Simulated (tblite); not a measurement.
## Geometry relaxation of CH3P

System: CH3P, SMILES C=P.
Method: GFN2-xTB geometry optimisation, gas phase (tblite 0.8.0).

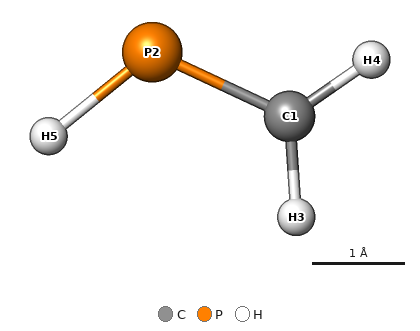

Fig. 1: The input geometry (ball-and-stick view, seen on its broad side; atoms are numbered from 1 in the order of the input). Bond lengths as drawn: C–H 1.09 to 1.10 Å, C–P 1.65 Å and H–P 1.46 Å.

Input
```
{"job": {"kind": "relax", "xc": "GFN2-xTB", "basis": "xTB"}, "charge": 0, "multiplicity": 1}
C     -0.629400     0.021900    -0.205900
P      0.856900    -0.665200     0.020900
H     -0.688200     1.023200    -0.660300
H     -1.529300    -0.512600     0.088000
H      1.998700     0.135600    -0.398300
```

The first line tells a small driver script what to run in tblite; the rest is the geometry in Å.

Run on 1 CPU thread, shared host.

Run as:
```bash
OMP_NUM_THREADS=1 python <driver script> task.json out
```

Log
```
step      E/eV     max force
  0    -166.45180    1.884
  1    -166.53343    1.061
  2    -166.61769    1.215
  3    -166.69795    0.729
  4    -166.71581    0.471
  5    -166.72735    0.405
  6    -166.73230    0.339
  7    -166.74068    0.353
  8    -166.74830    0.333
  9    -166.75282    0.187
 10    -166.75422    0.155
 11    -166.75542    0.116
 12    -166.75637    0.127
 13    -166.75705    0.077
 14    -166.75724    0.024
 15    -166.75726    0.005
```

Trajectory as extended XYZ (Å, eV, eV/Å), 16 frames, from step=0 to step=15
```
5
Properties=species:S:1:pos:R:3:forces:R:3 step=0 energy=-166.45180
C    -0.6294    0.0219   -0.2059    0.3560   1.4050  -0.6630
P     0.8569   -0.6652    0.0209    0.8030  -1.5640   0.6770
H    -0.6882    1.0232   -0.6603   -0.4740  -0.5620   0.2950
H    -1.5293   -0.5126    0.0880    0.4030   0.2750  -0.1550
H     1.9987    0.1356   -0.3983   -1.0880   0.4470  -0.1540
5
Properties=species:S:1:pos:R:3:forces:R:3 step=1 energy=-166.53343
C    -0.6243    0.0419   -0.2153    0.9680  -0.2000   0.0330
P     0.8684   -0.6876    0.0306   -0.1470  -0.7300   0.3530
H    -0.6950    1.0152   -0.6561   -0.3870   0.1970  -0.0580
H    -1.5235   -0.5087    0.0857    0.5770   0.4270  -0.2340
H     1.9831    0.1420   -0.4005   -1.0110   0.3070  -0.0940
5
Properties=species:S:1:pos:R:3:forces:R:3 step=2 energy=-166.61769
C    -0.5992    0.0518   -0.2214    0.7140  -0.9110   0.3710
P     0.8733   -0.7198    0.0453   -0.2680  -0.0770   0.0630
H    -0.7084    1.0138   -0.6544   -0.1640   0.4770  -0.2000
H    -1.5066   -0.4964    0.0790    0.6270   0.4410  -0.2420
H     1.9495    0.1534   -0.4042   -0.9100   0.0700   0.0080
5
Properties=species:S:1:pos:R:3:forces:R:3 step=3 energy=-166.69795
C    -0.5574    0.0514   -0.2238    0.2250  -0.6360   0.2750
P     0.8805   -0.7650    0.0663   -0.1610   0.5700  -0.2400
H    -0.7285    1.0189   -0.6549    0.2700   0.1120  -0.0610
H    -1.4713   -0.4715    0.0652    0.3040   0.1580  -0.0940
H     1.8853    0.1690   -0.4084   -0.6380  -0.2030   0.1190
5
Properties=species:S:1:pos:R:3:forces:R:3 step=4 energy=-166.71581
C    -0.5449    0.0467   -0.2224   -0.0470  -0.1940   0.0910
P     0.8821   -0.7693    0.0685    0.0140   0.3870  -0.1690
H    -0.7292    1.0191   -0.6547    0.3810  -0.0630   0.0120
H    -1.4587   -0.4636    0.0607    0.0990  -0.0010  -0.0100
H     1.8593    0.1701   -0.4077   -0.4470  -0.1290   0.0760
5
Properties=species:S:1:pos:R:3:forces:R:3 step=5 energy=-166.72735
C    -0.5387    0.0421   -0.2207   -0.1540   0.1470  -0.0580
P     0.8844   -0.7655    0.0670    0.0690   0.0050   0.0000
H    -0.7213    1.0169   -0.6539    0.3900  -0.1050   0.0290
H    -1.4495   -0.4593    0.0580   -0.1170  -0.1360   0.0640
H     1.8337    0.1686   -0.4060   -0.1880   0.0890  -0.0350
5
Properties=species:S:1:pos:R:3:forces:R:3 step=6 energy=-166.73230
C    -0.5388    0.0412   -0.2203   -0.1240   0.1330  -0.0530
P     0.8853   -0.7628    0.0660    0.0100  -0.1520   0.0730
H    -0.7115    1.0151   -0.6535    0.3360  -0.0460   0.0050
H    -1.4481   -0.4600    0.0581   -0.1570  -0.1350   0.0660
H     1.8217    0.1694   -0.4059   -0.0650   0.2010  -0.0920
5
Properties=species:S:1:pos:R:3:forces:R:3 step=7 energy=-166.74068
C    -0.5408    0.0397   -0.2195   -0.0420  -0.0240   0.0140
P     0.8856   -0.7611    0.0657   -0.0890  -0.2880   0.1380
H    -0.6872    1.0125   -0.6534    0.2020   0.0630  -0.0380
H    -1.4491   -0.4639    0.0595   -0.1560  -0.0600   0.0330
H     1.8001    0.1756   -0.4080    0.0850   0.3090  -0.1470
5
Properties=species:S:1:pos:R:3:forces:R:3 step=8 energy=-166.74830
C    -0.5435    0.0369   -0.2181    0.0310  -0.1570   0.0710
P     0.8844   -0.7640    0.0676   -0.1030  -0.2480   0.1190
H    -0.6582    1.0109   -0.6539    0.0670   0.0850  -0.0420
H    -1.4525   -0.4685    0.0614   -0.1290   0.0450  -0.0150
H     1.7785    0.1875   -0.4127    0.1330   0.2750  -0.1330
5
Properties=species:S:1:pos:R:3:forces:R:3 step=9 energy=-166.75282
C    -0.5453    0.0326   -0.2160    0.0570  -0.1630   0.0720
P     0.8826   -0.7699    0.0709   -0.0210  -0.0870   0.0400
H    -0.6346    1.0103   -0.6547   -0.0220   0.0010   0.0000
H    -1.4573   -0.4709    0.0624   -0.0990   0.1210  -0.0490
H     1.7632    0.2008   -0.4183    0.0860   0.1280  -0.0620
5
Properties=species:S:1:pos:R:3:forces:R:3 step=10 energy=-166.75422
C    -0.5452    0.0298   -0.2147    0.0350  -0.1050   0.0470
P     0.8824   -0.7729    0.0723    0.0420   0.0030  -0.0050
H    -0.6297    1.0096   -0.6546   -0.0270  -0.0580   0.0270
H    -1.4605   -0.4695    0.0619   -0.0810   0.1220  -0.0510
H     1.7615    0.2059   -0.4206    0.0310   0.0380  -0.0180
5
Properties=species:S:1:pos:R:3:forces:R:3 step=11 energy=-166.75542
C    -0.5446    0.0263   -0.2131    0.0030  -0.0250   0.0120
P     0.8836   -0.7752    0.0733    0.0890   0.0640  -0.0350
H    -0.6283    1.0077   -0.6538   -0.0100  -0.1000   0.0450
H    -1.4646   -0.4658    0.0604   -0.0590   0.0920  -0.0380
H     1.7626    0.2099   -0.4225   -0.0230  -0.0310   0.0160
5
Properties=species:S:1:pos:R:3:forces:R:3 step=12 energy=-166.75637
C    -0.5438    0.0225   -0.2113   -0.0190   0.0320  -0.0130
P     0.8860   -0.7762    0.0736    0.0930   0.0760  -0.0410
H    -0.6271    1.0043   -0.6524    0.0060  -0.1000   0.0440
H    -1.4693   -0.4608    0.0584   -0.0340   0.0490  -0.0200
H     1.7628    0.2130   -0.4239   -0.0470  -0.0580   0.0300
5
Properties=species:S:1:pos:R:3:forces:R:3 step=13 energy=-166.75705
C    -0.5431    0.0192   -0.2098   -0.0210   0.0460  -0.0200
P     0.8891   -0.7760    0.0733    0.0550   0.0470  -0.0250
H    -0.6247    1.0001   -0.6506    0.0120  -0.0580   0.0250
H    -1.4738   -0.4559    0.0564   -0.0090   0.0080  -0.0020
H     1.7611    0.2155   -0.4249   -0.0370  -0.0430   0.0230
5
Properties=species:S:1:pos:R:3:forces:R:3 step=14 energy=-166.75724
C    -0.5430    0.0182   -0.2093   -0.0070   0.0210  -0.0100
P     0.8907   -0.7753    0.0729    0.0140   0.0120  -0.0070
H    -0.6226    0.9980   -0.6498    0.0060  -0.0160   0.0060
H    -1.4753   -0.4542    0.0557    0.0000  -0.0050   0.0030
H     1.7589    0.2161   -0.4251   -0.0120  -0.0130   0.0070
5
Properties=species:S:1:pos:R:3:forces:R:3 step=15 energy=-166.75726
C    -0.5431    0.0184   -0.2094   -0.0010   0.0040  -0.0020
P     0.8908   -0.7750    0.0728    0.0010   0.0000  -0.0010
H    -0.6220    0.9978   -0.6497    0.0010  -0.0010   0.0000
H    -1.4751   -0.4543    0.0558    0.0000  -0.0020   0.0020
H     1.7580    0.2160   -0.4250   -0.0010  -0.0010   0.0010
```

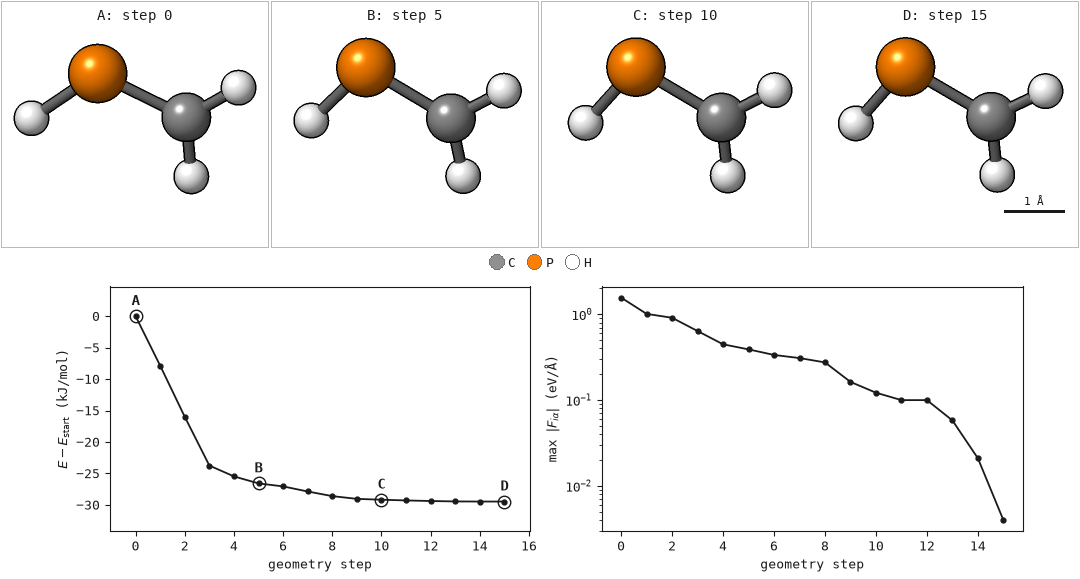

Fig. 2: Frames of the relaxation (ball-and-stick view, seen at a tilt) above the curves, on which the letters mark them (steps are counted from 0).

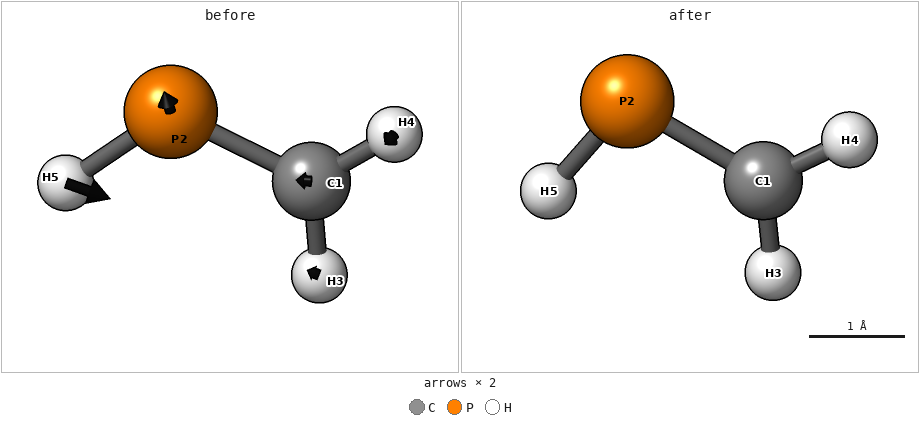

Fig. 3: Before (left) and after (right) the relaxation, at one scale (ball-and-stick view, seen at a tilt). The black arrows give the displacements, magnified 2 times. The atom that moves furthest after the best rigid fit is H5 (0.25 Å). By element the largest moves are H 0.25 Å, P 0.13 Å, C 0.09 Å. Among the contacts that change: P2–H5 1.456 → 1.408 Å, C1–H3 1.101 → 1.077 Å, C1–P2 1.653 → 1.663 Å, C1–H4 1.087 → 1.078 Å. Among the angles that change: C1–P2–H5 115.9° → 97.8°, P2–C1–H3 118.9° → 124.5°, H3–C1–H4 121.0° → 115.9°. Over 15 geometry steps the energy falls by 29.5 kJ/mol. The largest force component goes from 1.6 to 0.004 eV/Å. (Atoms are counted from 1 in the order of the input.)

Results in brief

- outcome: converged
- total energy: −166.7573 eV
- peak memory: 0.18 GiB

The GFN2-xTB geometry optimisation behind this (5 atoms in its input) took 0.04 s of wall time on one thread of Arm Neoverse V1. The machine was shared with other jobs.
